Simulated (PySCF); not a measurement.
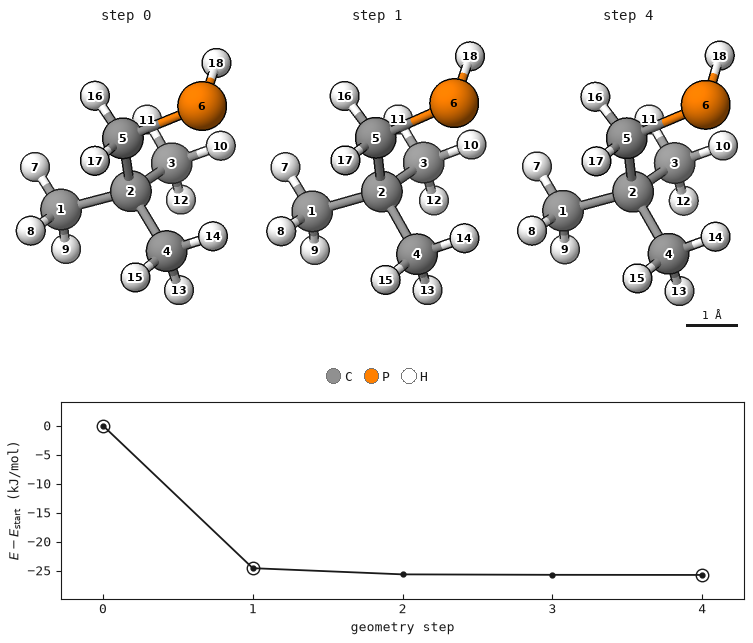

Frames of a relaxation of C₅H₁₂P (charge −1), marked on the history of the run. A ball-and-stick model, seen from a free direction.

The start comes from GFN2-xTB. Its atoms were then displaced at random by about 0.01 Å.

Theory: PBE0-D3(BJ)/def2-SVP geometry optimisation, gas phase (PySCF). 

Describe the path.

Answer. The atom that moves furthest after the best rigid fit is H18 (0.15 Å). By element the largest moves are H 0.15 Å, C 0.06 Å, P 0.05 Å. Near-neighbour distances that change, for instance: P6–H18 1.362 → 1.446 Å, C1–H7 1.067 → 1.104 Å, C4–H13 1.141 → 1.105 Å, C4–H14 1.075 → 1.106 Å. Among the angles between lasting bonds that change: P6–C5–H16 107.8° → 111.2°, C2–C4–H14 110.9° → 107.5°, C2–C5–H16 110.6° → 107.3°. Over 4 geometry steps the energy falls by 25.8 kJ/mol. From step 0 to 1: H18 moves most (0.14 Å), energy −24.6 kJ/mol. From step 1 to 4: H18 moves most (0.06 Å), energy −1.17 kJ/mol.

```json
{"step": "0", "E − E(0), kJ/mol": "0.00"}
{"step": "1", "E − E(0), kJ/mol": "-24.59"}
{"step": "2", "E − E(0), kJ/mol": "-25.66"}
{"step": "3", "E − E(0), kJ/mol": "-25.74"}
{"step": "4", "E − E(0), kJ/mol": "-25.76"}
```

Limits of the set-up: the basis has no diffuse functions, which an anion needs.

Timing: the PBE0-D3(BJ)/def2-SVP geometry optimisation behind this (18 atoms in its input) took 31 s (wall time) on one thread of Intel Xeon 6975P-C, with a peak memory of 0.63 GiB. The host was shared with other jobs.
